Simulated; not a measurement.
# CH$_{5}$FNOV: what the fields show

Input

```
crystal:
  periodic: [false, false, false]
  atoms:
    - {symbol: C, position_ang: [-1.286714, -0.160687, -0.386138]}
    - {symbol: V, position_ang: [0.556213, 0.327714, 0.237290]}
    - {symbol: N, position_ang: [0.771169, -0.638608, 1.498293]}
    - {symbol: O, position_ang: [1.672116, -0.185106, -1.039412]}
    - {symbol: F, position_ang: [0.528392, 2.025316, 0.622084]}
    - {symbol: H, position_ang: [-1.352228, -1.224855, -0.610895]}
    - {symbol: H, position_ang: [-1.991711, 0.095664, 0.407950]}
    - {symbol: H, position_ang: [-1.493213, 0.435899, -1.280805]}
    - {symbol: H, position_ang: [0.963323, -1.113441, 2.369840]}
    - {symbol: H, position_ang: [1.715754, 0.386805, -1.815307]}
basis:
  gaussian: {orbitals: def2-TZVPP}
hamiltonian: {xc: pbe0, dispersion: d4}
output: {orbitals: {seedname: orbitals}}
```

Command:

```sh
dft run in.yaml --threads 4 --pin off --events-out ev --progress --plain --max-ram 10444MiB
```

Geometry: PBE0-D4/def2-TZVP.

Theory: RKS PBE0-D4/def2-TZVPP.

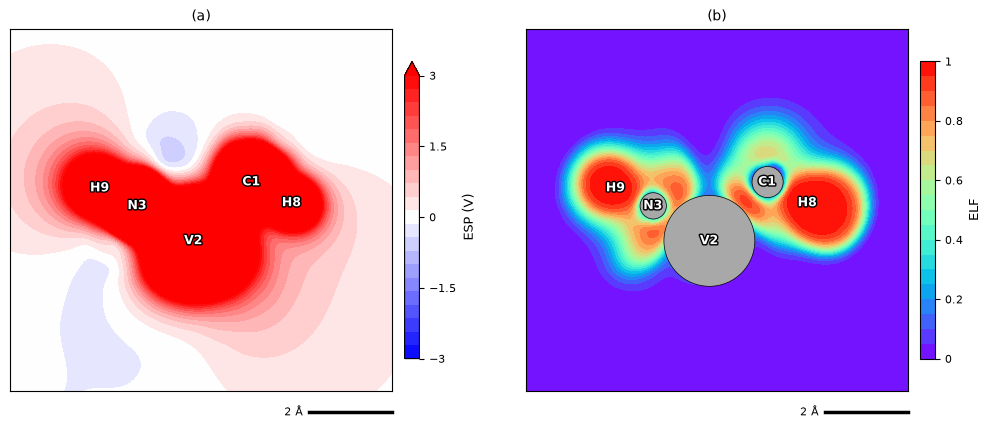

Figure 1. (a) molecular electrostatic potential; (b) electron localisation function on the plane of atoms C1, V2 and N3. Grey discs cover the atomic cores in the ELF map.

Interpret the plot.

- Atoms in the plane: C, V, N and H.
- V–N (1.60 Å): the ELF peaks at about 0.75 in the valence shell of N, 0.5 Å from its nucleus, and is about 0.30 at the midpoint.
- C–V (2.01 Å): the ELF peaks at about 0.90 in the valence shell of C, 0.7 Å from its nucleus, and is about 0.60 at the midpoint.
- N–H (1.01 Å): the ELF climbs to about 1 towards the hydrogen, as it does in any bond to H (an ordinary covalent bond to hydrogen).
- In this plane, outside the dense part of the molecule, the potential is most negative (−0.6 V) near N3.

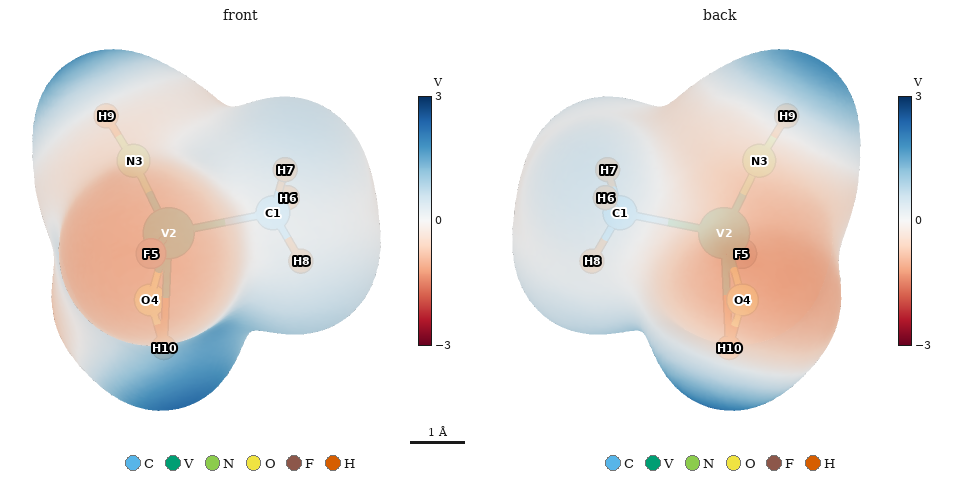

Figure 2. The molecular electrostatic potential painted on the density surface at 0.001 e/bohr³, seen from the front and from behind; red is negative and blue positive.

Where is the surface potential most negative and most positive?

The most negative region (about −1.2 V) lies over O4, the most positive (about +2.1 V) over H10. O4 is a likely acceptor of a hydrogen bond.

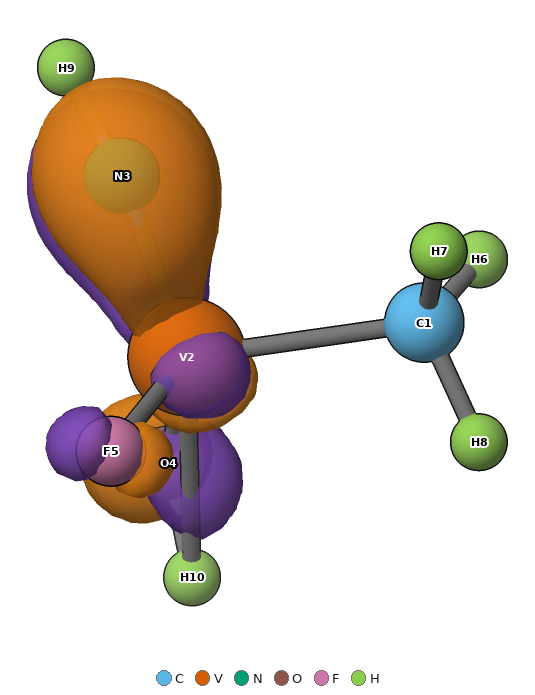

Figure 3. One frontier orbital at ±0.2 Å⁻³ᐟ² (orange and purple are the two phases), seen at a tilt.

Which orbital is it: HOMO or LUMO?

The HOMO, at −8.33 eV. Its weight (Hirshfeld) is mainly on N3 (about 55 %), V2 (about 20 %) and O4 (about 15 %).

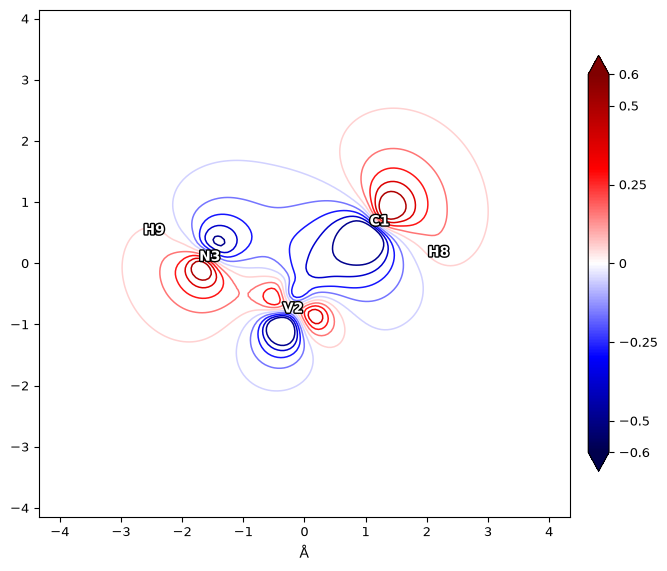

Figure 4. The HOMO−1 on the plane of atoms V2, C1 and H8 (values in Å⁻³ᐟ²; the overall sign is arbitrary).

What is the character of this orbital?

Its weight (Hirshfeld) is mainly on C1 (about 40 %), V2 (about 30 %) and N3 (about 20 %). Its energy is −8.47 eV.

Run time: the PBE0-D4/def2-TZVPP single point behind this (10 atoms in its input) took 2.4 s on 4 threads of Intel Xeon Platinum 8581C. The host was shared, so the time is rough. The program was a development build.
